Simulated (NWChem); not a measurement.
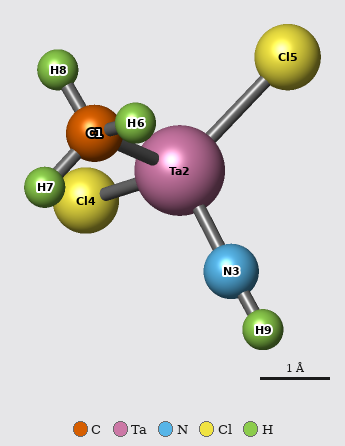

The structure (ball-and-stick view, seen at a tilt; atoms are numbered from 1 in the order of the input). Sticks mark near contacts. Bond lengths as drawn: Cl–Ta 2.30 Å, C–H 1.09 to 1.10 Å, C–Ta 2.14 Å, H–N 1.01 Å and N–Ta 1.75 Å.

Energy and gradient calculation, with input and output: CH₄Cl₂NTa

System: CH₄Cl₂NTa, SMILES [CH3][Ta](=[NH])([Cl])[Cl].
Method: HF/def2-SVP, RHF, core potentials def2-SVP (NWChem 7.3.0).

The geometry comes from this level: PBE0-D4/def2-TZVP.

## Input
```
start m1
title "CH4Cl2NTa"
memory stack 880 mb heap 220 mb global 1100 mb
geometry noautosym nocenter noautoz
  C     -1.303200     0.049100    -0.338000
  Ta     0.820200     0.210700    -0.155500
  N      1.145400    -0.736200     1.280600
  Cl     1.758400    -0.788100    -2.006100
  Cl     1.323600     2.427300     0.212500
  H     -1.800300     0.444600     0.553000
  H     -1.603400    -0.997500    -0.447600
  H     -1.645400     0.610900    -1.215200
  H      1.393300    -1.267300     2.099200
end
basis spherical bse
  * library def2-SVP
end
ecp bse
  Ta library def2-SVP
end
scf
  thresh 1e-08
  maxiter 80
  noprint "final vectors analysis"
end
task scf gradient
```

Run as:
```bash
nwchem m1.nw > m1.out
```

## Log
```
Northwest Computational Chemistry Package (NWChem) 7.3.0
             --------------------------------------------------------

           Job information
           ---------------

    nwchem branch   = 7.3.0
    use scalapack   = T
    input           = m1.nw
    prefix          = m1.
    data base       = ./m1.db
    status          = startup
    nproc           =        1

           Memory information
           ------------------

    heap     =     28835840 doubles =      220.0 Mbytes
    stack    =    115343357 doubles =      880.0 Mbytes
    global   =    144179200 doubles =     1100.0 Mbytes (distinct from heap & stack)
    total    =    288358397 doubles =     2200.0 Mbytes
    verify   = yes
    hardfail = no

           Directory information
           ---------------------

  0 permanent = .
  0 scratch   = .

                                NWChem Input Module
                                -------------------

                                     CH4Cl2NTa
                                     ---------

 Scaling coordinates for geometry "geometry" by  1.889725989
 (inverse scale =  0.529177249)

                             Geometry "geometry" -> ""
                             -------------------------

 Output coordinates in angstroms (scale by  1.889725989 to convert to a.u.)

  No.       Tag          Charge          X              Y              Z
 ---- ---------------- ---------- -------------- -------------- --------------
    1 C                    6.0000    -1.30320000     0.04910000    -0.33800000
    2 Ta                  73.0000     0.82020000     0.21070000    -0.15550000
    3 N                    7.0000     1.14540000    -0.73620000     1.28060000
    4 Cl                  17.0000     1.75840000    -0.78810000    -2.00610000
    5 Cl                  17.0000     1.32360000     2.42730000     0.21250000
    6 H                    1.0000    -1.80030000     0.44460000     0.55300000
    7 H                    1.0000    -1.60340000    -0.99750000    -0.44760000
    8 H                    1.0000    -1.64540000     0.61090000    -1.21520000
    9 H                    1.0000     1.39330000    -1.26730000     2.09920000

      Atomic Mass
      -----------

      C                 12.000000
      Ta               180.948000
      N                 14.003070
      Cl                34.968850
      H                  1.007825

 Effective nuclear repulsion energy (a.u.)    1039.4878648377

            Nuclear Dipole moment (a.u.)
            ----------------------------
        X                 Y               Z
 ---------------- ---------------- ----------------
   205.6237304338    70.2588784198   -64.0940253273

            XYZ format geometry
            -------------------
     9
 geometry
 C                    -1.30320000     0.04910000    -0.33800000
 Ta                    0.82020000     0.21070000    -0.15550000
 N                     1.14540000    -0.73620000     1.28060000
 Cl                    1.75840000    -0.78810000    -2.00610000
 Cl                    1.32360000     2.42730000     0.21250000
 H                    -1.80030000     0.44460000     0.55300000
 H                    -1.60340000    -0.99750000    -0.44760000
 H                    -1.64540000     0.61090000    -1.21520000
 H                     1.39330000    -1.26730000     2.09920000

 ==============================================================================
                                internuclear distances
 ------------------------------------------------------------------------------
       center one      |      center two      | atomic units |  angstroms
 ------------------------------------------------------------------------------
    2 Ta               |   1 C                |     4.03900  |     2.13735
    3 N                |   2 Ta               |     3.30824  |     1.75064
    4 Cl               |   2 Ta               |     4.35152  |     2.30272
    5 Cl               |   2 Ta               |     4.35136  |     2.30264
    6 H                |   1 C                |     2.06786  |     1.09426
    7 H                |   1 C                |     2.06794  |     1.09431
    8 H                |   1 C                |     2.07199  |     1.09645
    9 H                |   3 N                |     1.90256  |     1.00679
 ------------------------------------------------------------------------------
                         number of included internuclear distances:          8
 ==============================================================================

 ==============================================================================
                                 internuclear angles
 ------------------------------------------------------------------------------
        center 1       |       center 2       |       center 3       |  degrees
 ------------------------------------------------------------------------------
    2 Ta               |   1 C                |   6 H                |   110.76
    2 Ta               |   1 C                |   7 H                |   110.70
    2 Ta               |   1 C                |   8 H                |   109.85
    6 H                |   1 C                |   7 H                |   107.61
    6 H                |   1 C                |   8 H                |   108.93
    7 H                |   1 C                |   8 H                |   108.92
    1 C                |   2 Ta               |   3 N                |   102.34
    1 C                |   2 Ta               |   4 Cl               |   107.66
    1 C                |   2 Ta               |   5 Cl               |   107.68
    3 N                |   2 Ta               |   4 Cl               |   110.42
    3 N                |   2 Ta               |   5 Cl               |   110.42
    4 Cl               |   2 Ta               |   5 Cl               |   117.19
    2 Ta               |   3 N                |   9 H                |   176.43
 ------------------------------------------------------------------------------
                            number of included internuclear angles:         13
 ==============================================================================

 Summary of "ao basis" -> "" (spherical)
 ------------------------------------------------------------------------------
       Tag                 Description            Shells   Functions and Types
 ---------------- ------------------------------  ------  ---------------------
 *                          def2-SVP                  on all atoms

                 ECP       "ecp basis" -> "" (cartesian)
                -----
  [basis functions not shown]

                      Basis "ao basis" -> "ao basis" (spherical)
                      -----
  [basis functions not shown]

 Summary of "ao basis" -> "ao basis" (spherical)
 ------------------------------------------------------------------------------
       Tag                 Description            Shells   Functions and Types
 ---------------- ------------------------------  ------  ---------------------
 C                          def2-SVP                 6       14   3s2p1d
 Ta                         def2-SVP                12       32   6s3p2d1f
 N                          def2-SVP                 6       14   3s2p1d
 Cl                         def2-SVP                 8       18   4s3p1d
 H                          def2-SVP                 3        5   2s1p

                                 NWChem SCF Module
                                 -----------------

                                     CH4Cl2NTa

  ao basis        = "ao basis"
  functions       =   116
  atoms           =     9
  closed shells   =    32
  open shells     =     0
  charge          =   0.00
  wavefunction    = RHF
  input vectors   = atomic
  output vectors  = ./m1.movecs
  use symmetry    = F
  symmetry adapt  = F

 Summary of "ao basis" -> "ao basis" (spherical)
 ------------------------------------------------------------------------------
       Tag                 Description            Shells   Functions and Types
 ---------------- ------------------------------  ------  ---------------------
 C                          def2-SVP                 6       14   3s2p1d
 Ta                         def2-SVP                12       32   6s3p2d1f
 N                          def2-SVP                 6       14   3s2p1d
 Cl                         def2-SVP                 8       18   4s3p1d
 H                          def2-SVP                 3        5   2s1p

 Forming initial guess at       0.1s

      Superposition of Atomic Density Guess
      -------------------------------------

 Sum of atomic energies:       -1074.43180143

      Non-variational initial energy
      ------------------------------

 Total energy =   -1069.807511
 1-e energy   =   -2103.255541
 2-e energy   =     725.388734
 HOMO         =      -0.348047
 LUMO         =       0.010105

 Starting SCF solution at       0.9s

 ----------------------------------------------
         Quadratically convergent ROHF

 Convergence threshold     :          1.000E-08
 Maximum no. of iterations :           80
 Final Fock-matrix accuracy:          1.000E-10
 ----------------------------------------------

              iter       energy          gnorm     gmax       time
             ----- ------------------- --------- --------- --------
                 1    -1069.6063150703  1.84D+00  4.65D-01      3.0
                 2    -1069.8063350993  4.51D-01  8.64D-02      8.7
                 3    -1069.8276721789  2.12D-02  6.43D-03     15.0
                 4    -1069.8277506990  4.64D-04  1.26D-04     23.4
                 5    -1069.8277507448  1.70D-07  4.74D-08     41.3
                 6    -1069.8277507448  4.09D-10  1.23D-10     53.7

       Final RHF  results
       ------------------

         Total SCF energy =  -1069.827750744764
      One-electron energy =  -2106.332201314193
      Two-electron energy =    728.445155167990
 Nuclear repulsion energy =    308.059295401438

        Time for solution =     52.8s

             Final eigenvalues
             -----------------

              1
    1 -104.7971
    2 -104.7971
    3  -15.5590
    4  -11.2249
    5  -10.5614
    6  -10.5613
    7   -8.0354
    8   -8.0353
    9   -8.0337
   10   -8.0337
   11   -8.0335
   12   -8.0334
   13   -3.2602
   14   -1.8554
   15   -1.8390
   16   -1.8299
   17   -1.0894
   18   -1.0773
   19   -1.0351
   20   -0.9298
   21   -0.6346
   22   -0.5765
   23   -0.5710
   24   -0.5462
   25   -0.5329
   26   -0.4977
   27   -0.4947
   28   -0.4865
   29   -0.4720
   30   -0.4513
   31   -0.4205
   32   -0.4154
   33    0.0639
   34    0.0724
   35    0.0922
   36    0.0997
   37    0.1465
   38    0.1490
   39    0.1541
   40    0.1587
   41    0.1594
   42    0.2517

 center of mass
 --------------
 x =   1.70126324 y =   0.56847870 z =  -0.51113853

 moments of inertia (a.u.)
 ------------------
        1350.150847285548         -16.122801715416         134.564540923203
         -16.122801715416         962.874792042424        -264.687073881848
         134.564540923203        -264.687073881848        1192.378827404988

  Mulliken analysis of the total density
  --------------------------------------

    Atom       Charge   Shell Charges
 -----------   ------   -------------------------------------------------------
    1 C    6     6.56   1.99  0.83  0.41  2.05  1.26  0.02
    2 Ta  13    11.68   0.04 -0.33  1.82  0.50  0.48 -0.03  5.59  0.53  0.20  2.30  0.42  0.17
    3 N    7     7.50   1.99  0.98  0.61  2.30  1.60  0.01
    4 Cl  17    17.35   2.00  1.99  1.20  0.77  5.94  2.09  3.34  0.02
    5 Cl  17    17.35   2.00  1.99  1.20  0.77  5.94  2.09  3.34  0.02
    6 H    1     0.90   0.73  0.15  0.03
    7 H    1     0.90   0.73  0.15  0.03
    8 H    1     0.92   0.74  0.16  0.03
    9 H    1     0.84   0.71  0.09  0.05

       Multipole analysis of the density wrt the origin
       ------------------------------------------------

     L   x y z        total         open         nuclear
     -   - - -        -----         ----         -------
     0   0 0 0     -0.000000      0.000000     64.000000

     1   1 0 0     -0.459907      0.000000    112.626535
     1   0 1 0     -0.229412      0.000000     46.368962
     1   0 0 1      0.242657      0.000000    -46.462882

     2   2 0 0    -48.152994      0.000000    431.833522
     2   1 1 0     -0.995475      0.000000     89.443391
     2   1 0 1      2.131997      0.000000   -140.298438
     2   0 2 0    -49.726534      0.000000    422.373085
     2   0 1 1     -2.921320      0.000000     92.170817
     2   0 0 2    -46.963513      0.000000    314.439201

                              NWChem Gradients Module
                              -----------------------

                                     CH4Cl2NTa

  wavefunction    =   RHF

                         RHF ENERGY GRADIENTS

    atom               coordinates                        gradient
                 x          y          z           x          y          z
   1 C      -2.462691   0.092786  -0.638727    0.007166   0.000149   0.001193
   2 Ta      1.549953   0.398165  -0.293852   -0.001939   0.017386  -0.025539
   3 N       2.164492  -1.391216   2.419983    0.000112  -0.004178   0.006073
   4 Cl      3.322894  -1.489293  -3.790979   -0.005701   0.005651   0.013228
   5 Cl      2.501241   4.586932   0.401567   -0.002889  -0.015184  -0.001139
   6 H      -3.402074   0.840172   1.045018    0.000103  -0.000258   0.000852
   7 H      -3.029987  -1.885002  -0.845841    0.000173  -0.000679   0.000547
   8 H      -3.109355   1.154434  -2.296395    0.001158   0.000338  -0.000253
   9 H       2.632955  -2.394850   3.966913    0.001818  -0.003226   0.005038

                 ----------------------------------------
                 |  Time  |  1-e(secs)   |  2-e(secs)   |
                 ----------------------------------------
                 |  CPU   |       0.09   |      11.07   |
                 ----------------------------------------
                 |  WALL  |       0.09   |      11.07   |
                 ----------------------------------------

 Task  times  cpu:       64.9s     wall:       64.9s
 Total times  cpu:       64.9s     wall:       64.9s
```

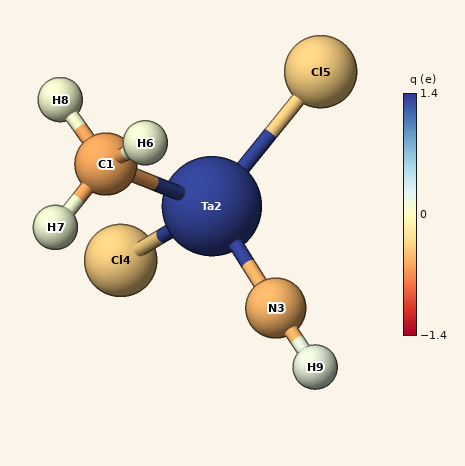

Mulliken charges, as the colour of each atom (ball-and-stick view, seen at a tilt; atoms are numbered from 1 in the order of the input). By element: C −0.56, Ta +1.32, N −0.50, Cl −0.35 and H +0.08 to +0.16 e.

## Key numbers

```json
{"quantity": "outcome", "value": "converged"}
{"quantity": "total energy", "value": "−1069.827751 hartree"}
{"quantity": "basis functions", "value": "116"}
{"quantity": "largest force", "value": "1.592 eV/Å"}
{"quantity": "dipole moment", "value": "1.44 D"}
{"quantity": "hardware", "value": "1 thread of AMD EPYC (Zen 3), 16 GiB of memory available, shared host"}
{"quantity": "wall time", "value": "66 s"}
{"quantity": "peak memory", "value": "0.11 GiB"}
```
